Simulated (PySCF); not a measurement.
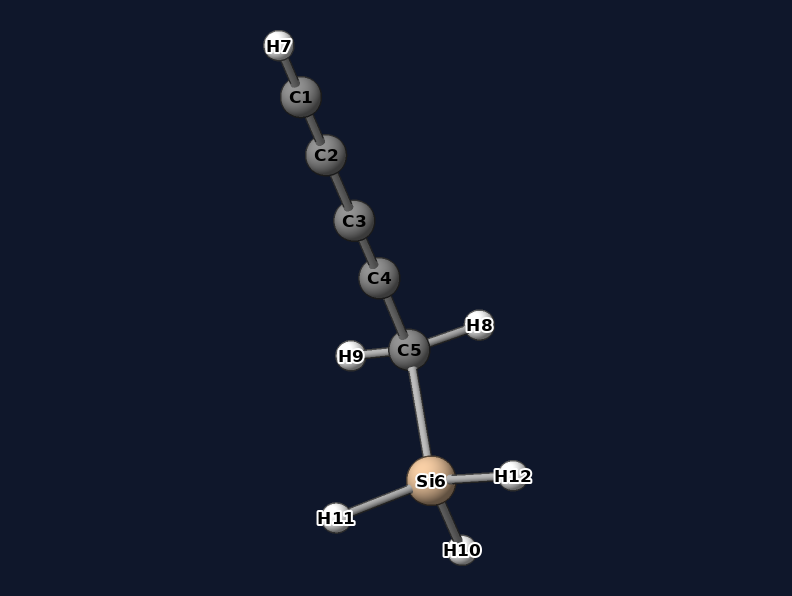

The questions are on Mulliken charges. The computed structure is the end point of a PBE0-D3(BJ)/def2-SVP optimisation. No frequency run is at hand to confirm it as a minimum. Level of theory: PBE0/pcSseg-1 in acetone (IEF-PCM) (PySCF 2.14.0).

### Which atom carries the highest charge (most positive or least negative)?

Si6 (0.52 e).

### And the lowest?

C5 (−0.50 e).

List the Mulliken charges.

| atom | value (e) |
| --- | --- |
| C1 | −0.42 |
| C2 | 0.17 |
| C3 | 0.06 |
| C4 | −0.13 |
| C5 | −0.50 |
| Si6 | 0.52 |
| H7 | 0.11 |
| H8 | 0.21 |
| H9 | 0.21 |
| H10 | −0.08 |
| H11 | −0.07 |
| H12 | −0.07 |

Mulliken values depend strongly on the basis set and can even reverse the polarity of a bond.

The PBE0/pcSseg-1 NMR shielding run behind this (12 atoms in its input) took 23 s on one thread of Arm Neoverse N1, with a peak memory of 0.79 GiB. The host was shared with other jobs.
